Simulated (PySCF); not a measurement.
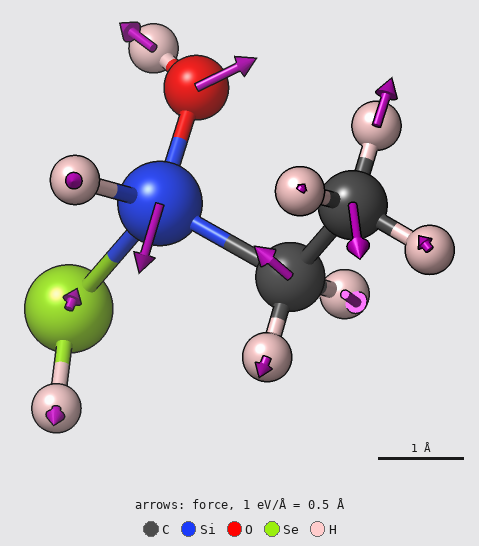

Starting geometry of C₂H₈OSeSi with the computed forces as purple arrows. Style: ball-and-stick. Shown from a free direction.

The start comes from GFN2-xTB. Its atoms were then displaced at random by about 0.01 Å.

Theory: PySCF, PBE0-D3(BJ)/def2-SVP geometry optimisation, gas phase. 

Question: What follows when this structure is relaxed?

Answer: It isn't relaxed: the largest force vector, on a C atom, is 1.91 eV/Å. The final displacements have little in common with the starting forces (cosine between the two patterns −0.04). The largest move after the best rigid fit is that of an H atom, 1.28 Å. By element the largest moves are H 1.28 Å, Se 0.52 Å, Si 0.23 Å, C 0.13 Å, O 0.12 Å. Among the contacts that change: O–Si 1.612 → 1.667 Å, C–H 1.065 → 1.100 Å, Se–Si 2.328 → 2.295 Å, H–O 0.936 → 0.962 Å. Bond angles that change, for instance: Si–O–H 125.8° → 116.3°, O–Si–Se 105.4° → 111.2°, C–Si–O 108.8° → 105.8°. Among other motions, groups turn about Se–Si by about 80°. Over 16 geometry steps the energy falls by 24.6 kJ/mol. The run took 2.4 min on 1 thread of Arm Neoverse V1 (shared host).
